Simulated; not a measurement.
# ZrS₂ and HfS₂: how the bands change down the column

ZrS₂ and HfS₂ in single layers of one structure, both from a PBE calculation by the program. They differ in one element alone, Zr and Hf, which stand in one column of the periodic table. Each panel has its zero at its own valence-band top.

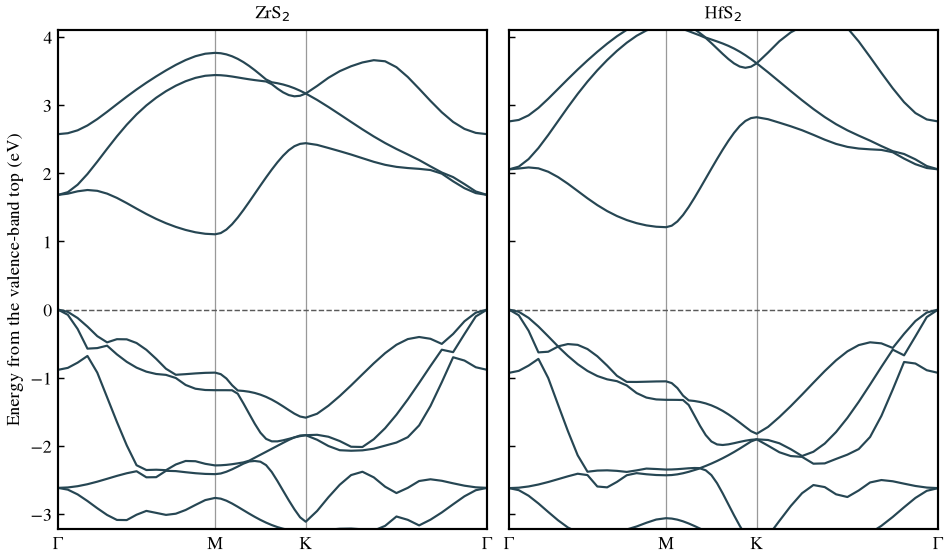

| compound | a (Å) | gap on the path (eV) | kind | valence top | conduction bottom |
| --- | --- | --- | --- | --- | --- |
| ZrS₂ | 3.65 | 1.10 | indirect | Γ | M |
| HfS₂ | 3.62 | 1.21 | indirect | Γ | M |

From ZrS₂ to HfS₂ the gap rises, from 1.10 to 1.21 eV. Both gaps are indirect on this path. Spin–orbit coupling is left out, which matters most for the heaviest of them.

Wall times of the underlying runs (SCF, bands and DOS, PBE-D3(BJ), 3 atoms, k-mesh 18×18×1, cutoff 420 eV), all on 2 threads of Arm Neoverse V1, shared host:

| formula | wall time |
| --- | --- |
| ZrS2 | 14 s |
| HfS2 | 19 s |
